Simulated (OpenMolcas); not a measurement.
**CASPT2(2,2)/ANO-S-VDZP (ipea shift 0.25 Eh, pt2 variant SS) run of C3H4 (propyne)**

Aim: a single-point energy of C3H4 (propyne). 

The calculation is run with OpenMolcas 26.06.

**1. The structure to begin with**

The species is C3H4 (7 atoms), meant as a singlet with charge 0. SMILES: `C#CC`. The coordinates come from a PBE0-D4/def2-TZVP relaxation.

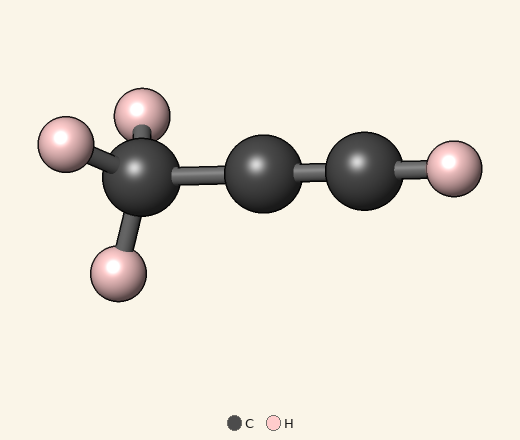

The structure, seen from a chosen angle (carbon dark grey, hydrogen pink).

**2. A single-point energy at CASPT2(2,2)/ANO-S-VDZP (ipea shift 0.25 Eh, pt2 variant SS)**

File step3.input:

```
&gateway
coord
7
angstrom
C       -1.347190      -0.669570      -0.791960
C       -0.396330      -0.196990      -0.233110
C        0.752130       0.373790       0.442180
H       -2.190260      -1.088470      -1.287720
H        1.261230       1.096880      -0.199350
H        0.449670       0.887820       1.357540
H        1.470770      -0.403460       0.712420
basis = ANO-S-VDZP
group = NoSym
&seward
&rasscf
fileorb = $CurrDir/step2.RasOrb
spin = 1
nactel = 2 0 0
inactive = 10
ras2 = 2
orblisting = Nothing
orbappear = Compact
&caspt2
imaginary = 0.2
```

Command:

```
$ export MOLCAS_MEM=1860
$ pymolcas step3.input > step3.log
```

Standard output:

```text
--- Start Module: gateway ---

                                              &GATEWAY

                       available to each process: 1.9 GB of memory, 1 thread

++    Symmetry information:
      ---------------------

                    Character Table for C1

                             E
                    a        1  x, y, xy, Rz, z, xz, Ry, yz, Rx, I
--

++    Basis set information:
      ----------------------

      Basis set label: C.ANO-S...3S2P1D.

      Electronic valence basis set:
      ------------------
      Associated Effective Charge   6.000000 au
      Associated Actual Charge      6.000000 au
      Nuclear Model: Point charge

      Shell  nPrim  nBasis  Cartesian Spherical Contaminant
         s      10       3        X
         p       6       2        X
         d       3       1                 X

      Basis set label: H.ANO-S...2S1P.

      Electronic valence basis set:
      ------------------
      Associated Effective Charge   1.000000 au
      Associated Actual Charge      1.000000 au
      Nuclear Model: Point charge

      Shell  nPrim  nBasis  Cartesian Spherical Contaminant
         s       7       2        X
         p       3       1        X
--

++    Molecular structure info:
      -------------------------

                    ************************************************
                    **** Cartesian Coordinates / bohr, angstrom ****
                    ************************************************

     Center  Label                x              y              z                     x              y              z
        1      C1              -2.545820      -1.265304      -1.496588             -1.347190      -0.669570      -0.791960
        2      C2              -0.748955      -0.372257      -0.440514             -0.396330      -0.196990      -0.233110
        3      C3               1.421320       0.706361       0.835599              0.752130       0.373790       0.442180
        4      H4              -4.138992      -2.056910      -2.433438             -2.190260      -1.088470      -1.287720
        5      H5               2.383379       2.072803      -0.376717              1.261230       1.096880      -0.199350
        6      H6               0.849753       1.677737       2.565379              0.449670       0.887820       1.357540
        7      H7               2.779352      -0.762429       1.346279              1.470770      -0.403460       0.712420

                    ***************************************
                    *    InterNuclear Distances / bohr    *
                    ***************************************

               1 C1            2 C2            3 C3            4 H4            5 H5            6 H6
    1 C1       0.000000
    2 C2       2.267498        0.000000
    3 C3       5.006471        2.738973        0.000000
    4 H4       2.010603        4.278101        7.017074        0.000000
    5 H5       6.057563        3.974155        2.064566        7.989115        0.000000
    6 H6       6.057308        3.974133        2.064557        7.988951        3.341259        0.000000
    7 H7       6.057412        3.974144        2.064556        7.989082        3.341264        3.341252

               7 H7
    7 H7       0.000000

                    *******************************************
                    *    InterNuclear Distances / angstrom    *
                    *******************************************

               1 C1            2 C2            3 C3            4 H4            5 H5            6 H6
    1 C1       0.000000
    2 C2       1.199908        0.000000
    3 C3       2.649310        1.449402        0.000000
    4 H4       1.063965        2.263874        3.713276        0.000000
    5 H5       3.205524        2.103032        1.092521        4.227657        0.000000
    6 H6       3.205389        2.103021        1.092517        4.227571        1.768118        0.000000
    7 H7       3.205444        2.103026        1.092516        4.227640        1.768121        1.768115

               7 H7
    7 H7       0.000000

                    **************************************
                    *    Valence Bond Angles / degree    *
                    **************************************
                          Atom centers                 Phi
                      2 C2       1 C1       4 H4       179.99
                      1 C1       2 C2       3 C3       179.99
                      2 C2       3 C3       5 H5       110.87
                      2 C2       3 C3       6 H6       110.87
                      2 C2       3 C3       7 H7       110.87
                      5 H5       3 C3       6 H6       108.03
                      5 H5       3 C3       7 H7       108.03
                      6 H6       3 C3       7 H7       108.03

           ***************************************************************
           *              Valence Dihedral Angles / degree               *
           ***************************************************************
                    Atom centers                       Phi1     Phi2     Theta
           3 C3       2 C2       1 C1       4 H4        179.99   179.99   160.59
           1 C1       2 C2       3 C3       5 H5        179.99   110.87  -157.11
           1 C1       2 C2       3 C3       6 H6        179.99   110.87   -37.11
           1 C1       2 C2       3 C3       7 H7        179.99   110.87    82.89
--

            Nuclear Potential Energy             58.94534377 au

--- Stop Module: gateway /rc=_RC_ALL_IS_WELL_ ---

--- Start Module: seward ---

                                              &SEWARD

[... 47 lines left out ...]
      Nuclear repulsion energy =   58.94534377
[... 68 lines left out ...]
                                         RASSCF iterations: Energy and convergence statistics
[... 8 lines left out ...]
      Convergence after  4 iterations
[... 7 lines left out ...]
      Note: transformation to natural orbitals
[... 2 lines left out ...]
      printout of CI-coefficients larger than  0.05 for root  1
      energy=    -115.906853
      conf/sym  11     Coeff  Weight
[... 3 lines left out ...]
      Natural orbitals and occupation numbers for root  1
[... 3 lines left out ...]
      *                                                    Final results                                                     *
[... 2 lines left out ...]
++    Final optimization conditions:
[... 3 lines left out ...]
      RASSCF energy for state  1                   -115.90685252
[... 9 lines left out ...]
      Final state energy(ies):
[... 2 lines left out ...]
::    RASSCF root number  1 Total energy:   -115.90685252
      Von Neumann Entropy (Root   1) =  0.18436
[... 28 lines left out ...]
      Dipole Moment (debye):
[... 11 lines left out ...]
      LoProp population analysis for root number:  1
      -----------------------------------------------

++    LoProp analysis:
      ----------------

++    Static properties:
      ------------------

      LoProp Charges per center

                   C1       C2       C3       H4       H5       H6       H7
      Nuclear      6.0000   6.0000   6.0000   1.0000   1.0000   1.0000   1.0000
      Electronic  -6.2308  -6.0132  -6.3454  -0.8277  -0.8603  -0.8620  -0.8606

      Total       -0.2308  -0.0132  -0.3454   0.1723   0.1397   0.1380   0.1394
--

      Natural Bond Order analysis for root number:  1

++    Natural Bond Order analysis
      ---------------------------
      Based on LoProp computed density
      -------------------------------------------------------------------------------------
      Atom A       Atom B       Bond Order
      -------------------------------------------------------------------------------------
      NBO located      0.995 non-bonded electrons on atom C1
      NBO located      0.996 non-bonded electrons on atom C2
      NBO located      0.995 non-bonded electrons on atom C3
      The remaining   11.027 electrons are to be considered as diffuse
--

--

      Average orbitals are written to the RASORB file
      Natural orbitals for root   1 are written to the RASORB.1 file
      Spin density orbitals for root   1 are written to the SPDORB.1 file

--- Stop Module: rasscf /rc=_RC_ALL_IS_WELL_ ---
--- Module rasscf spent 1 second ---

--- Start Module: caspt2 ---

                                              &CASPT2

                       available to each process: 1.9 GB of memory, 1 thread

++    Wave function specifications:
      -----------------------------

      Number of closed shell electrons          14
      Number of electrons in active shells       2
      Max number of holes in RAS1 space          0
      Max number of electrons in RAS3 space      0
      Number of inactive orbitals                7
      Number of active orbitals                  2
      Number of secondary orbitals              50
      Spin quantum number                      0.0
      State symmetry                             1
      Number of CSFs                             3
      Number of CASSCF root(s) available         1
      CASPT2 state passed to geometry opt.       1
      A file JOBMIX will be created
      This is a CASSCF or RASSCF reference function
--

++    Orbital specifications:
      -----------------------

      Symmetry species                           1
                                                 a
      Frozen orbitals                            3
      Inactive orbitals                          7
      Active orbitals                            2
      Secondary orbitals                        50
      Deleted orbitals                           0
      Number of basis functions                 62
--

++    CASPT2 specifications:
      ----------------------

      Type of calculation                        SS-CASPT2
      Fock operator                              state-specific
      IPEA shift                                 0.25
      Real shift                                 0.00
      Imaginary shift                            0.20
      The input orbitals will be transformed to quasi-canonical
--

--------------------------------------------------------------------------------
 Estimated memory requirements:
  POLY3 :                   250070
  RHS:                      292665
  SIGMA :                   321400
  PRPCTL:                        0
 Available workspace:    232488079

++ CASPT2 computation for group   1

********************************************************************************
 Multi-State initialization phase begins for group   1
--------------------------------------------------------------------------------
********************************************************************************
 Compute H0 matrices for state    1
--------------------------------------------------------------------------------
--------------------------------------------------------------------------------
 H0 matrices have been computed.

********************************************************************************
  CASPT2 EQUATION SOLUTION
--------------------------------------------------------------------------------

  Total nr of CASPT2 parameters:
   Before reduction:      109736
   After  reduction:      104142

 Variance of |WF0>:       1.1127913563

 The contributions to the second order correlation energy in atomic units.
-----------------------------------------------------------------------------------------------------------------------------
  IT.      VJTU        VJTI        ATVX        AIVX        VJAI        BVAT        BJAT        BJAI        TOTAL       RNORM
-----------------------------------------------------------------------------------------------------------------------------
   1    -0.000000   -0.001175    0.000000   -0.039572   -0.009797   -0.005796   -0.041898   -0.257291   -0.355529    0.005140
   2    -0.000000   -0.001209    0.000000   -0.040096   -0.009896   -0.005805   -0.041923   -0.257373   -0.356300    0.000534
   3    -0.000000   -0.001210    0.000000   -0.040104   -0.009895   -0.005805   -0.041926   -0.257371   -0.356311    0.000079
   4    -0.000000   -0.001210    0.000000   -0.040101   -0.009893   -0.005805   -0.041925   -0.257370   -0.356304    0.000011
   5    -0.000000   -0.001210    0.000000   -0.040100   -0.009893   -0.005805   -0.041925   -0.257370   -0.356304    0.000002
-----------------------------------------------------------------------------------------------------------------------------

  FINAL CASPT2 RESULT:

      Reference energy:        -115.9068525199
      E2 (Non-variational):      -0.3563039867
      Shift correction:          -0.0023506361
      E2 (Variational):          -0.3586546228
      Total energy:            -116.2655071427
      Residual norm:              0.0000002209
      Reference weight:           0.88194

      Contributions to the CASPT2 correlation energy
      Active & Virtual Only:         -0.0058049775
      One Inactive Excited:          -0.0820257917
      Two Inactive Excited:          -0.2684732175

++ Denominators, etc.
--------------------------------------------------------------------------------------------------------------
 Report on small energy denominators, large coefficients, and large energy contributions.
CASE  SYMM ACTIVE-MIX  NON-ACTIVE INDICES          DENOMINATOR     RHS VALUE       COEFFICIENT     CONTRIBUTION
AIVX     1  Mu1.0002  In1.010 Se1.015               1.30736304     -0.08536851      0.06378155     -0.00544494
AIVX     1  Mu1.0003  In1.010 Se1.015               1.43513899     -0.06883426      0.04709995     -0.00324209
AIVX     1  Mu1.0002  In1.010 Se1.022               1.50094923     -0.04477010      0.02900739     -0.00129866
[... 5 lines of this table left out ...]
BJAIP    1  Se1.026 In1.010 Se1.026 In1.010         2.09614668      0.05426356     -0.02565375     -0.00139206
--

   (Skipping property calculation,
    use PROP keyword to activate)
--

  Total CASPT2 energies:
::    CASPT2 Root  1     Total energy:   -116.26550714

  A NEW JOBIPH FILE NAMED 'JOBMIX' IS PREPARED.
********************************************************************************
--- Stop Module: caspt2 /rc=_RC_ALL_IS_WELL_ ---

.##################.
.# Happy landing! #.
.##################.

    Timing: Wall=3.64 User=3.03 System=0.61
```

Wall time 3.9 s (1 thread of Arm Neoverse V1, shared host); peak memory 0.4 GiB.

**3. Results**

Level: CASPT2(2,2)/ANO-S-VDZP (ipea shift 0.25 Eh, pt2 variant SS), 3 core orbitals frozen.

| quantity | value |
| --- | --- |
| total energy | -116.26551 Eh |
| dipole moment (CASSCF density) | 0.76 D |
